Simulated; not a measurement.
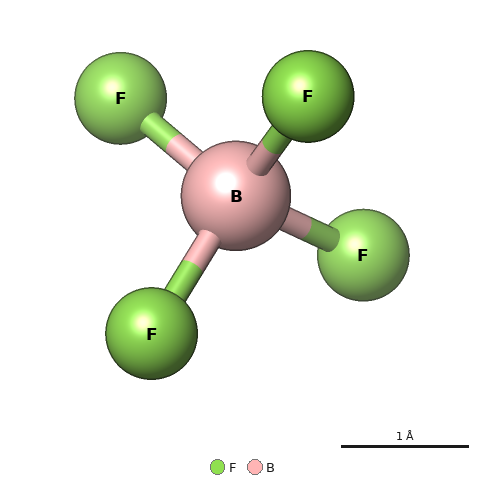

Ball-and-stick drawing of a structure. Every bond is drawn as one stick, whatever its order.

State: charge −1, singlet. The computed structure is the end point of a PBE0-D4/def2-TZVPD optimisation. No frequency run is at hand to confirm it as a minimum.

What is the molecular formula?

BF4(-), 5 atoms: 1 boron and 4 fluorine.

Give the symmetry (Schoenflies symbol).

Td.

The PBE0-D4/def2-TZVPD relaxation behind this (5 atoms in its input) took 14 s of wall time on one NVIDIA H100 GPU, with 2 threads (processor not recorded). The GPU was shared with other jobs. The program was a development build.
